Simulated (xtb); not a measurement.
**Molecular dynamics, with input and output: C4H4F (charge +1) (part 1 of 2)**

- system: C4H4F, charge +1
- method: GFN0-xTB (xtb 6.7.1)

The geometry comes from this level: GFN2-xTB.

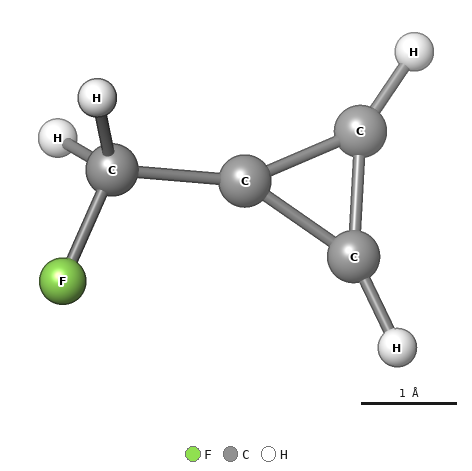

The input geometry (ball-and-stick view, seen at a tilt). Bond lengths as drawn: C–C 1.36 to 1.44 Å, C–F 1.35 Å and C–H 1.07 to 1.11 Å.

Input (geo.gen):
```
9 C
 F C H
   1  1      0.17167000      2.06935000     -0.67580000
   2  2      0.56630000      0.79451000     -0.88219000
   3  2     -0.03191000     -0.11043000      0.06215000
   4  2     -0.23311000     -1.37826000      0.60092000
   5  2     -0.87640000     -0.31127000      1.15586000
   6  3      1.66952000      0.75492000     -0.81157000
   7  3      0.29844000      0.50872000     -1.91695000
   8  3     -0.02335000     -2.42794000      0.57990000
   9  3     -1.54115000      0.10041000      1.88770000
```

File input.inp:
```
$chrg 1
$spin 0
$md
   temp=350
   time=0.1
   step=1
   dump=4
   hmass=1
   shake=0
   nvt=false
$end
```

Run as:
```bash
xtb geo.gen --gfn 0 --md --input input.inp --parallel 1 | tee geo.out
```

Output:
```
* xtb version 6.7.1
   ID    Z sym.   atoms
    1    9 F      1
    2    6 C      2-5
    3    1 H      6-9

           -------------------------------------------------
          |                Calculation Setup                |
           -------------------------------------------------

          program call               : xtb geo.gen --gfn 0 --md --input input.inp --parallel 1
          coordinate file            : geo.gen
          omp threads                :                     1

           -------------------------------------------------
          |                 G F N 0 - x T B                 |
           -------------------------------------------------

      * Hamiltonian:
        H0-scaling (s, p, d)           2.000000    2.486800    2.270000
        zeta-weighting                 1.000000
      * Dispersion:
        s8                             2.850000
        a1                             0.800000
        a2                             4.600000
        s9                             0.000000
      * Repulsion:
        kExp                           1.500000
        rExp                           1.000000
      * Coulomb:
        alpha                          0.000000
        third order                    atomic
        anisotropic                    false
      * Polar bond correction:
        rad-shift                      0.053700
        strength                      -0.012900
        en-exp                         3.484700
        en-scale                       0.509700

          ...................................................
          :                      SETUP                      :
          :.................................................:
          :  # basis functions                  28          :
          :  # atomic orbitals                  28          :
          :  # shells                           18          :
          :  # electrons                        26          :
          :  electronic temp.          300.0000000     K    :
          :  accuracy                    1.0000000          :
          :  -> integral cutoff          0.2500000E+02      :
          :  -> integral neglect         0.1000000E-07      :
          ...................................................
  Checking positiv definite overlap ...  done.

         #    Occupation            Energy/Eh            Energy/eV
      -------------------------------------------------------------
         1        2.0000           -0.8197723             -22.3071
       ...           ...                  ...                  ...
         7        2.0000           -0.5447603             -14.8237
         8        2.0000           -0.4912026             -13.3663
         9        2.0000           -0.4859734             -13.2240
        10        2.0000           -0.4746346             -12.9155
        11        2.0000           -0.4603846             -12.5277
        12        2.0000           -0.4330887             -11.7849
        13        2.0000           -0.4327306             -11.7752 (HOMO)
        14                         -0.2726608              -7.4195 (LUMO)
        15                         -0.2705666              -7.3625
        16                         -0.1359541              -3.6995
        17                         -0.1297520              -3.5307
        18                         -0.1052190              -2.8632
       ...                                ...                  ...
        28                          0.7551803              20.5495
      -------------------------------------------------------------
                  HL-Gap            0.1600699 Eh            4.3557 eV
             Fermi-level            0.0000000 Eh            0.0000 eV

 EHT (total)                   0 d,  0 h,  0 min,  0.001 sec
 EHT setup                      ...        0 min,  0.000 sec (  4.733%)
 Coordination number            ...        0 min,  0.000 sec (  1.799%)
 EEQ model density              ...        0 min,  0.000 sec (  1.842%)
 D4 Dispersion                  ...        0 min,  0.000 sec (  6.233%)
 Integral evaluation            ...        0 min,  0.000 sec ( 26.851%)
 Cholesky factorization         ...        0 min,  0.000 sec (  1.128%)
 Zeroth order Hamiltonian       ...        0 min,  0.000 sec ( 12.588%)
 Gradient calculation           ...        0 min,  0.000 sec ( 41.045%)

         :::::::::::::::::::::::::::::::::::::::::::::::::::::
         ::                     SUMMARY                     ::
         :::::::::::::::::::::::::::::::::::::::::::::::::::::
         :: total energy             -12.688565573144 Eh    ::
         :: gradient norm              0.056774758274 Eh/a0 ::
         :: HOMO-LUMO gap              4.355722390166 eV    ::
         ::.................................................::
         :: H0 energy                -14.259958581208 Eh    ::
         :: repulsion energy           0.214606474694 Eh    ::
         :: electrostat energy         1.370800405774 Eh    ::
         :: -> Gsolv                   0.000000000000 Eh    ::
         ::    -> Gsasa                0.000000000000 Eh    ::
         ::    -> Gshift               0.000000000000 Eh    ::
         :: dispersion energy         -0.001599243744 Eh    ::
         :: short-range corr.         -0.012414628660 Eh    ::
         :: add. restraining           0.000000000000 Eh    ::
         :: total charge               1.000000000000 e     ::
         :::::::::::::::::::::::::::::::::::::::::::::::::::::

           -------------------------------------------------
          |                Property Printout                |
           -------------------------------------------------

    * Orbital Energies and Occupations

         #    Occupation            Energy/Eh            Energy/eV
      -------------------------------------------------------------
         1        2.0000           -0.8197723             -22.3071
         2        2.0000           -0.6538335             -17.7917
         3        2.0000           -0.6107952             -16.6206
         4        2.0000           -0.5966106             -16.2346
         5        2.0000           -0.5798271             -15.7779
         6        2.0000           -0.5463658             -14.8674
         7        2.0000           -0.5447603             -14.8237
         8        2.0000           -0.4912026             -13.3663
         9        2.0000           -0.4859734             -13.2240
        10        2.0000           -0.4746346             -12.9155
        11        2.0000           -0.4603846             -12.5277
        12        2.0000           -0.4330887             -11.7849
        13        2.0000           -0.4327306             -11.7752 (HOMO)
        14                         -0.2726608              -7.4195 (LUMO)
        15                         -0.2705666              -7.3625
        16                         -0.1359541              -3.6995
        17                         -0.1297520              -3.5307
        18                         -0.1052190              -2.8632
        19                         -0.0891954              -2.4271
        20                         -0.0626774              -1.7055
        21                          0.0420601               1.1445
        22                          0.0520951               1.4176
        23                          0.1098006               2.9878
        24                          0.2483968               6.7592
       ...                                ...                  ...
        28                          0.7551803              20.5495
      -------------------------------------------------------------
                  HL-Gap            0.1600699 Eh            4.3557 eV
             Fermi-level            0.0000000 Eh            0.0000 eV

     #   Z          covCN         q      C6AA      α(0)
     1   9 F        0.787    -0.149    10.769     3.780
     2   6 C        3.608     0.189    20.136     6.548
     3   6 C        2.943     0.060    28.095     8.666
     4   6 C        2.887    -0.014    29.890     8.935
     5   6 C        2.887     0.037    28.651     8.748
     6   1 H        0.922     0.180     1.204     1.716
     7   1 H        0.922     0.180     1.204     1.716
     8   1 H        0.926     0.259     0.843     1.436
     9   1 H        0.926     0.257     0.850     1.442

 Mol. C6AA /au·bohr⁶  :        772.282800
 Mol. C8AA /au·bohr⁸  :      19004.347585
 Mol. α(0) /au        :         42.986866

Wiberg/Mayer (AO) data.
largest (>0.10) Wiberg bond orders for each atom

 ---------------------------------------------------------------------------
     #   Z sym  total        # sym  WBO       # sym  WBO       # sym  WBO
 ---------------------------------------------------------------------------
     1   9 F    1.003 --     2 C    0.901
     2   6 C    3.872 --     3 C    1.048     6 H    0.939     7 H    0.939
                             1 F    0.901
     3   6 C    3.797 --     4 C    1.343     5 C    1.340     2 C    1.048
     4   6 C    3.866 --     5 C    1.492     3 C    1.343     8 H    0.967
     5   6 C    3.865 --     4 C    1.492     3 C    1.340     9 H    0.967
     6   1 H    1.010 --     2 C    0.939
     7   1 H    1.010 --     2 C    0.939
     8   1 H    0.989 --     4 C    0.967
     9   1 H    0.989 --     5 C    0.967
 ---------------------------------------------------------------------------

Topologies differ in total number of bonds
Writing topology from bond orders to xtbtopo.mol

 dipole moment from electron density (au)
     X       Y       Z
  -0.2785  -1.6936   0.7228  total (Debye):    4.734

           -------------------------------------------------
          | TOTAL ENERGY              -12.688565573144 Eh   |
          | GRADIENT NORM               0.056774758274 Eh/α |
          | HOMO-LUMO GAP               4.355722390166 eV   |
           -------------------------------------------------
           -------------------------------------------------
          |               Molecular Dynamics                |
           -------------------------------------------------
 trajectories on xtb.trj or xtb.trj.<n>

 MD time /ps        :    0.10
 dt /fs             :    1.00
 SCC accuracy       :    2.00
 temperature /K     :  350.00
 max steps          :   100
 block length (av.) :  5000
 dumpstep(trj) /fs  :    4.00     4
 dumpstep(coords)/fs: 1000.00  1000
 H atoms mass (amu) :     1
 # deg. of freedom  :    27
 SHAKE off
         time (ps)    <Epot>      Ekin   <T>   T     Etot       error
      0    0.00      0.00000   0.0698    0.    0.   -12.61874   -0.0000
 average properties
 Epot               :  -12.531268978588452
 Epot (accurate SCC):  -12.654120651659030
 Ekin               :   3.1967023883762810E-002
 Etot               :  -12.499301954704690
 T                  :   747.73313143587814
 normal exit of md()

------------------------------------------------------------------------
------------------------------------------------------------------------
 total:
 *  cpu-time:     0 d,  0 h,  0 min,  0.100 sec
 * ratio c/w:     0.999 speedup
 SCF:
 *  cpu-time:     0 d,  0 h,  0 min,  0.001 sec
 * ratio c/w:     0.999 speedup
 MD:
 *  cpu-time:     0 d,  0 h,  0 min,  0.092 sec
 * ratio c/w:     0.999 speedup
```

Standard error:
```
normal termination of xtb
```

Trajectory as extended XYZ (Å, eV, eV/Å), 25 frames, from step=0 to step=24:
```
9
Properties=species:S:1:pos:R:3 step=0 time_fs=0.0 energy=-345.27346
F     0.1717    2.0694   -0.6758
C     0.5663    0.7945   -0.8822
C    -0.0319   -0.1104    0.0621
C    -0.2331   -1.3783    0.6009
C    -0.8764   -0.3113    1.1559
H     1.6695    0.7549   -0.8116
H     0.2984    0.5087   -1.9169
H    -0.0233   -2.4279    0.5799
H    -1.5412    0.1004    1.8877
9
Properties=species:S:1:pos:R:3 step=1 time_fs=4.0 energy=-344.43064
F     0.1769    2.0765   -0.6602
C     0.5376    0.8002   -0.9139
C    -0.0213   -0.1506    0.0491
C    -0.2146   -1.3425    0.5923
C    -0.8573   -0.2881    1.1410
H     1.7246    0.5955   -0.6312
H     0.4650    0.6885   -2.0384
H    -0.1885   -2.3916    0.7934
H    -1.6595   -0.1124    2.0046
9
Properties=species:S:1:pos:R:3 step=2 time_fs=8.0 energy=-343.99961
F     0.1777    2.0766   -0.6452
C     0.5379    0.7891   -0.9434
C    -0.0245   -0.1670    0.0254
C    -0.2054   -1.3311    0.6059
C    -0.8584   -0.2634    1.1477
H     1.4884    0.5934   -0.5480
H     0.5806    0.8086   -2.0067
H    -0.2629   -2.4354    0.9230
H    -1.5414   -0.2923    1.8721
9
Properties=species:S:1:pos:R:3 step=3 time_fs=12.0 energy=-344.18908
F     0.1785    2.0733   -0.6284
C     0.5353    0.7811   -0.9570
C    -0.0463   -0.1556   -0.0149
C    -0.2033   -1.3632    0.6404
C    -0.8411   -0.2445    1.1316
H     1.5358    0.6926   -0.4457
H     0.6179    0.8006   -2.0523
H    -0.2229   -2.3278    0.8881
H    -1.6212   -0.3102    1.9572
```
